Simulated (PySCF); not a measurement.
# C$_{3}$H$_{2}$AlFN (charge +1): geometry relaxation

- system: C$_{3}$H$_{2}$AlFN, charge +1
- method: PBE0-D3(BJ)/def2-SVP geometry optimisation, gas phase (PySCF 2.14.0)

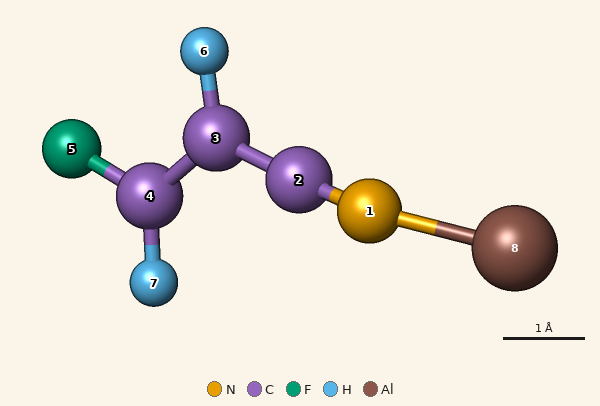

Figure 1. The starting structure (ball-and-stick view, seen at a tilt; atoms are numbered from 1 in the order of the input). Sticks mark near contacts. Bond lengths as drawn: Al–N 1.89 Å, C–C 1.35 to 1.36 Å, C–F 1.30 Å, C–H 1.08 to 1.09 Å and C–N 1.17 Å.

Input file
```
{"job": {"xc": "PBE0", "basis": "def2-SVP", "d3": "d3bj", "grid": 1, "kind": "geom"}, "charge": 1, "multiplicity": 1}
N      2.572333    -0.295530     0.218906
C      1.443748     0.005051     0.105986
C      0.150571     0.428637     0.010199
C     -0.931375    -0.379897    -0.050658
F     -2.125026     0.125558    -0.110954
H      0.012407     1.508123     0.008499
H     -0.912715    -1.464391    -0.055014
Al     4.289808    -0.750730    -0.435717
```

The first line tells a small driver script what to run in PySCF; the rest is the geometry in Å.

Hardware: 1 CPU thread, shared host.

Command:
```bash
OMP_NUM_THREADS=1 python <driver script> task.json out
```

What the program printed
```
step   0  E = -511.56932138  max force = 0.039511
step   1  E = -511.57617475  max force = 0.013445
step   2  E = -511.57579736  max force = 0.007143
step   3  E = -511.57702435  max force = 0.009218
step   4  E = -511.57731860  max force = 0.002291
step   5  E = -511.57732432  max force = 0.004128
step   6  E = -511.57743339  max force = 0.001718
step   7  E = -511.57749259  max force = 0.001059
step   8  E = -511.57750801  max force = 0.001257
step   9  E = -511.57749826  max force = 0.001907
step  10  E = -511.57752368  max force = 0.000419
step  11  E = -511.57753423  max force = 0.000450
step  12  E = -511.57753394  max force = 0.000303
optimisation converged
```

Trajectory as extended XYZ (Å, eV, eV/Å), 13 frames, from step=0 to step=12
```
8
Properties=species:S:1:pos:R:3:forces:R:3 step=0 energy=-13920.51028
N     2.5723   -0.2955    0.2189   -2.0318   0.4896   0.2633
C     1.4438    0.0050    0.1060    1.6498  -0.7202   0.3327
C     0.1506    0.4286    0.0102   -1.2102   0.4982  -0.0919
C    -0.9314   -0.3799   -0.0507   -0.5776   0.4517  -0.0320
F    -2.1250    0.1256   -0.1109    0.6511  -0.2317   0.0300
H     0.0124    1.5081    0.0085   -0.1074   0.3578  -0.0093
H    -0.9127   -1.4644   -0.0550    0.0391  -0.4381   0.0119
Al    4.2898   -0.7507   -0.4357    1.5870  -0.4072  -0.5048
8
Properties=species:S:1:pos:R:3:forces:R:3 step=1 energy=-13920.69677
N     2.5199   -0.3045    0.1637    0.3543  -0.1292   0.0209
C     1.4195    0.0578    0.1111   -0.6914   0.2501  -0.0601
C     0.0985    0.5163    0.0328    0.1523  -0.0634   0.0868
C    -0.9099   -0.3777   -0.0374    0.0155  -0.2262  -0.0141
F    -2.1334    0.0025   -0.1006   -0.2111   0.1556  -0.0008
H    -0.0798    1.5951    0.0477   -0.0271   0.0575  -0.0054
H    -0.7868   -1.4690   -0.0504    0.0680   0.0485   0.0162
Al    4.3723   -0.8432   -0.4762    0.3396  -0.0929  -0.0435
8
Properties=species:S:1:pos:R:3:forces:R:3 step=2 energy=-13920.68650
N     2.4954   -0.3747   -0.3182    0.0068  -0.0196  -0.0389
C     1.4058    0.0094   -0.1794   -0.1775   0.0253  -0.2527
C     0.1099    0.5098    0.0055    0.1242   0.0598   0.1782
C    -0.9309   -0.3208    0.2373    0.2725   0.1035   0.3673
F    -2.0524    0.1609    0.6442   -0.2478  -0.0966  -0.2990
H    -0.0115    1.5977    0.0910    0.0333  -0.0767   0.0305
H    -0.8894   -1.4149    0.1684   -0.0700   0.0122   0.0015
Al    4.3683   -0.9920   -0.9692    0.0584  -0.0079   0.0131
8
Properties=species:S:1:pos:R:3:forces:R:3 step=3 energy=-13920.71989
N     2.5044   -0.3913   -0.3222   -0.4437   0.1271   0.0541
C     1.4162   -0.0083   -0.1364    0.4740  -0.2442  -0.1705
C     0.1267    0.4996    0.0657   -0.1024   0.1679   0.1736
C    -0.9477   -0.3018    0.2469    0.1149   0.2374  -0.1569
F    -2.1139    0.2187    0.4401    0.1211  -0.1884   0.0097
H     0.0124    1.5922    0.1072    0.0413  -0.1126  -0.0327
H    -0.9186   -1.3968    0.2190   -0.1047  -0.0307   0.0680
Al    4.4148   -1.0374   -0.9407   -0.1004   0.0435   0.0548
8
Properties=species:S:1:pos:R:3:forces:R:3 step=4 energy=-13920.72790
N     2.4697   -0.4297   -0.3415    0.0522   0.0413  -0.0515
C     1.4116    0.0155   -0.1504   -0.0286  -0.1178   0.0191
C     0.1357    0.5463    0.0792   -0.0040   0.0130  -0.0095
C    -0.9216   -0.2775    0.2433   -0.0786  -0.0719   0.0230
F    -2.1056    0.1887    0.4478    0.0479   0.0500   0.0007
H     0.0225    1.6334    0.1156    0.0035   0.0598   0.0017
H    -0.8742   -1.3732    0.2208    0.0357   0.0072  -0.0125
Al    4.3542   -1.1237   -0.9379   -0.0282   0.0185   0.0289
8
Properties=species:S:1:pos:R:3:forces:R:3 step=5 energy=-13920.72805
N     2.4768   -0.3498   -0.4315    0.1286  -0.1631  -0.0692
C     1.3941    0.0043   -0.2003   -0.0827   0.2123   0.0307
C     0.1192    0.5165    0.0745   -0.0023  -0.0813  -0.0071
C    -0.9177   -0.3160    0.3053   -0.0573  -0.1292   0.0419
F    -2.0955    0.1360    0.5623   -0.0116   0.0864   0.0060
H     0.0013    1.6043    0.0942   -0.0157   0.0377   0.0031
H    -0.8575   -1.4117    0.3015    0.0506   0.0186  -0.0221
Al    4.3684   -1.0067   -1.0336   -0.0097   0.0186   0.0167
8
Properties=species:S:1:pos:R:3:forces:R:3 step=6 energy=-13920.73102
N     2.4581   -0.3793   -0.5001    0.0455  -0.0883  -0.0252
C     1.3919    0.0009   -0.2324   -0.0459   0.0869  -0.0195
C     0.1289    0.5212    0.0800    0.0195  -0.0051   0.0295
C    -0.9131   -0.2972    0.3425    0.0565   0.0396  -0.0120
F    -2.0690    0.1865    0.6391   -0.0385  -0.0242   0.0075
H     0.0215    1.6117    0.1128   -0.0052  -0.0254  -0.0014
H    -0.8684   -1.3927    0.3268   -0.0164  -0.0053   0.0074
Al    4.3383   -1.0740   -1.0975   -0.0156   0.0217   0.0138
8
Properties=species:S:1:pos:R:3:forces:R:3 step=7 energy=-13920.73263
N     2.4377   -0.3689   -0.5674   -0.0545  -0.0137   0.0057
C     1.3827    0.0212   -0.2680    0.0511  -0.0014  -0.0327
C     0.1276    0.5313    0.0880   -0.0137   0.0135   0.0338
C    -0.8944   -0.3030    0.3785    0.0009   0.0097  -0.0081
F    -2.0489    0.1568    0.7178    0.0256  -0.0149  -0.0124
H     0.0093    1.6198    0.1318   -0.0049  -0.0122  -0.0005
H    -0.8351   -1.3977    0.3508   -0.0026  -0.0004   0.0092
Al    4.3087   -1.0817   -1.1611   -0.0019   0.0194   0.0049
8
Properties=species:S:1:pos:R:3:forces:R:3 step=8 energy=-13920.73305
N     2.4297   -0.3439   -0.5892   -0.0647   0.0211   0.0062
C     1.3778    0.0456   -0.2781    0.0594  -0.0379  -0.0122
C     0.1207    0.5357    0.0969   -0.0174   0.0008   0.0073
C    -0.8812   -0.3231    0.3862   -0.0224   0.0018   0.0075
F    -2.0436    0.1059    0.7376    0.0320   0.0012  -0.0099
H    -0.0182    1.6209    0.1496   -0.0065   0.0048   0.0023
H    -0.7985   -1.4159    0.3493    0.0070  -0.0061   0.0003
Al    4.3006   -1.0473   -1.1819    0.0125   0.0144  -0.0016
8
Properties=species:S:1:pos:R:3:forces:R:3 step=9 energy=-13920.73278
N     2.4207   -0.2785   -0.6275   -0.0764   0.0317   0.0006
C     1.3653    0.0810   -0.2924    0.0981  -0.0484  -0.0136
C     0.1016    0.5263    0.1145   -0.0442  -0.0265   0.0079
C    -0.8543   -0.3757    0.4280   -0.0370  -0.0240   0.0158
F    -2.0263   -0.0027    0.8096    0.0464   0.0427  -0.0227
H    -0.0797    1.6049    0.1698   -0.0077   0.0015   0.0063
H    -0.7251   -1.4642    0.3876    0.0229   0.0060  -0.0028
Al    4.2846   -0.9134   -1.3203   -0.0021   0.0170   0.0084
8
Properties=species:S:1:pos:R:3:forces:R:3 step=10 energy=-13920.73348
N     2.4231   -0.2762   -0.6293   -0.0022   0.0004  -0.0198
C     1.3669    0.0771   -0.2927    0.0063  -0.0205   0.0123
C     0.1022    0.5200    0.1145    0.0004  -0.0073  -0.0055
C    -0.8567   -0.3775    0.4293   -0.0215  -0.0123   0.0096
F    -2.0254    0.0067    0.8083    0.0074   0.0136  -0.0079
H    -0.0788    1.5987    0.1688   -0.0063   0.0069   0.0050
H    -0.7331   -1.4666    0.3921    0.0140   0.0029  -0.0006
Al    4.2886   -0.9046   -1.3219    0.0019   0.0164   0.0068
8
Properties=species:S:1:pos:R:3:forces:R:3 step=11 energy=-13920.73376
N     2.4217   -0.2814   -0.6451    0.0100  -0.0232  -0.0027
C     1.3674    0.0666   -0.2975   -0.0206   0.0107  -0.0048
C     0.1064    0.5153    0.1147    0.0116   0.0102   0.0009
C    -0.8608   -0.3711    0.4343    0.0070   0.0005   0.0044
F    -2.0235    0.0302    0.8138   -0.0123  -0.0143  -0.0010
H    -0.0670    1.5956    0.1688    0.0013   0.0015  -0.0003
H    -0.7479   -1.4614    0.4011   -0.0035  -0.0016   0.0007
Al    4.2902   -0.9161   -1.3209    0.0066   0.0162   0.0028
8
Properties=species:S:1:pos:R:3:forces:R:3 step=12 energy=-13920.73375
N     2.4195   -0.2790   -0.6492   -0.0073  -0.0130  -0.0007
C     1.3658    0.0703   -0.3007    0.0004  -0.0002   0.0002
C     0.1053    0.5172    0.1149    0.0022   0.0059  -0.0010
C    -0.8586   -0.3727    0.4353   -0.0015  -0.0026   0.0011
F    -2.0227    0.0228    0.8168   -0.0013  -0.0051  -0.0012
H    -0.0701    1.5971    0.1700   -0.0009   0.0011  -0.0003
H    -0.7419   -1.4626    0.4005    0.0003  -0.0017   0.0003
Al    4.2893   -0.9153   -1.3186    0.0080   0.0156   0.0016
```

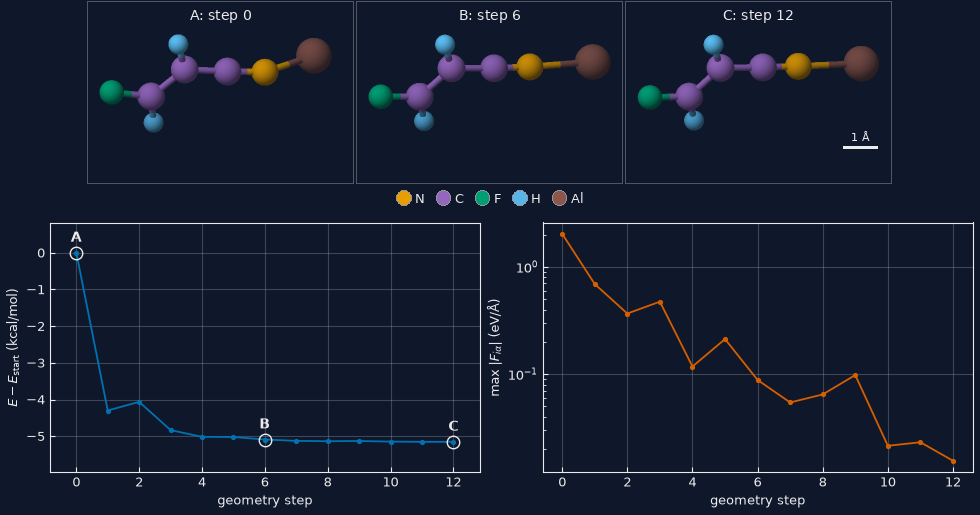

Figure 2. Frames of the relaxation (ball-and-stick view, seen at a tilt) above the curves, on which the letters mark them (steps are counted from 0).

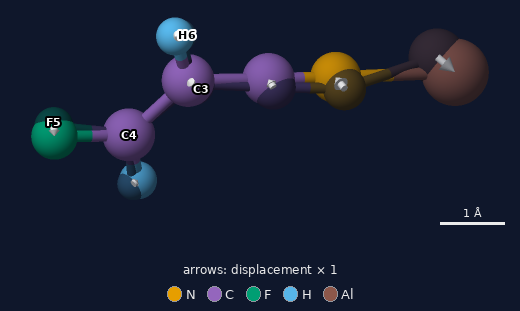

Figure 3. Start (faint) and end (solid) with the displacements as white arrows, at true length (ball-and-stick view, seen at a tilt). The two geometries are laid on each other by the best rigid fit. The atom that moves furthest after the best rigid fit is Al8 (0.37 Å). By element the largest moves are Al 0.37 Å, N 0.29 Å, H 0.16 Å, F 0.16 Å, C 0.15 Å. Among the contacts that change: N1–Al8 1.894 → 2.085 Å, C2–C3 1.364 → 1.400 Å, C4–H7 1.085 → 1.097 Å, C4–F5 1.298 → 1.287 Å. Among the angles that change: C2–N1–Al8 154.3° → 178.6°, C2–C3–C4 125.2° → 120.2°, C2–C3–H6 115.4° → 118.3°. After 12 geometry steps the energy has fallen by 5.15 kcal/mol. Largest force component: 2 eV/Å at the start, 0.016 eV/Å at the end. (Atoms are counted from 1 in the order of the input.)

Key numbers

```json
{"quantity": "outcome", "value": "converged"}
{"quantity": "total energy", "value": "−511.577534 hartree"}
{"quantity": "point group", "value": "Cs"}
{"quantity": "wall time", "value": "34 s"}
{"quantity": "peak memory", "value": "0.41 GiB"}
```

Hardware used: one thread of Arm Neoverse V2. The machine was shared with other jobs.
